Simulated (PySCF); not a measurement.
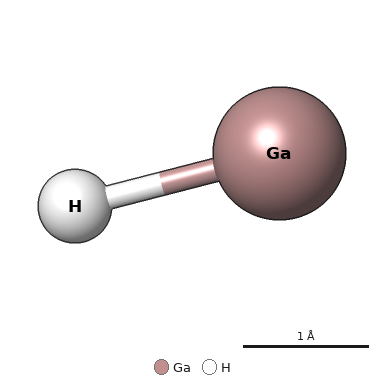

A diatomic species, drawn at its CCSD/def2-SVPD (UHF) bond length. State: charge −1, doublet. Singly occupied orbitals: π↑. Program: PySCF 2.14.0; Ga def2-SVPD, H def2-SVPD; non-relativistic.

Give the equilibrium distance, the harmonic wavenumber and the dissociation energy to ground-configuration atoms with CCSD/def2-SVPD (UHF); HF/def2-SVPD (UHF); MP2/def2-SVPD (UHF).

The species is GaH⁻.

```tsv
level	r_e (Å)	ω_e (cm⁻¹)	D_e (eV)
CCSD/def2-SVPD (UHF)	1.709	1402	3.13
HF/def2-SVPD (UHF)	1.715	1427	2.91
MP2/def2-SVPD (UHF)	1.693	1458	3.20
```
